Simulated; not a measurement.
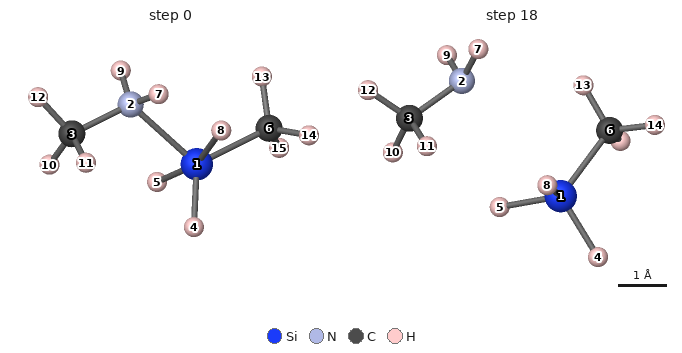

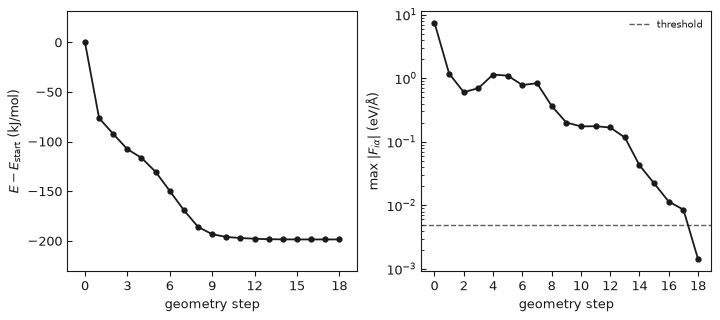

First and last geometry of a relaxation of C$_{2}$H$_{11}$NSi (started from a transition state, displaced along its imaginary mode), with the history of the run. The picture is a ball-and-stick view, seen at a tilt.

Computed with RKS PBE0-D4/def2-TZVP.

Input
```yaml
crystal:
  periodic: [false, false, false]
  atoms:
    - {symbol: Si, position_ang: [-0.523562, 0.628063, 0.310147]}
    - {symbol: N, position_ang: [0.571022, -0.728944, -0.532848]}
    - {symbol: C, position_ang: [0.723752, -0.594720, -1.989363]}
    - {symbol: H, position_ang: [-0.597331, 1.908771, -0.430354]}
    - {symbol: H, position_ang: [-1.807721, -0.046798, -0.278986]}
    - {symbol: C, position_ang: [-0.821747, 0.407518, 2.129381]}
    - {symbol: H, position_ang: [1.219837, -0.338847, -0.074201]}
    - {symbol: H, position_ang: [1.170762, 1.024208, 0.687464]}
    - {symbol: H, position_ang: [0.314675, -1.686576, -0.265589]}
    - {symbol: H, position_ang: [-0.242368, -0.654536, -2.491826]}
    - {symbol: H, position_ang: [1.154584, 0.387284, -2.169932]}
    - {symbol: H, position_ang: [1.389223, -1.361989, -2.379016]}
    - {symbol: H, position_ang: [-0.359153, -0.531661, 2.454796]}
    - {symbol: H, position_ang: [-0.310095, 1.213131, 2.650142]}
    - {symbol: H, position_ang: [-1.881779, 0.375096, 2.380285]}
basis:
  gaussian: {orbitals: def2-TZVP}
hamiltonian: {xc: pbe0, dispersion: d4}
relax: {f_tol: 0.005, max_steps: 200}
```

Command:
```bash
dft run in.yaml --threads 8 --pin off --events-out ev --progress --plain --max-ram 19148MiB
```

**Did the run converge, and what did it change?**

It converged. After 18 geometry steps the energy has fallen by 198.5 kJ/mol. Largest force component: 7.5 eV/Å at the start, 0.0014 eV/Å at the end. H4 moves most after the best rigid fit: 1.63 Å. Largest moves by element: H 1.63 Å, Si 0.82 Å, N 0.53 Å, C 0.33 Å. Some distances before and after: Si1–H7 2.030 → 3.706 Å, Si1–N2 1.937 → 3.208 Å, Si1–C3 2.888 → 3.700 Å, Si1–H8 1.780 → 1.487 Å. Bonds break, among them: Si1–N2 (1.94 → 3.21 Å). Bond angles that change, for instance: H5–Si1–H8 163.0° → 109.7°, C6–Si1–H8 88.4° → 112.4°, H4–Si1–H8 87.8° → 106.6°. Cost: 16 s on 8 threads of Intel Xeon 6975P-C, with other jobs on the host.
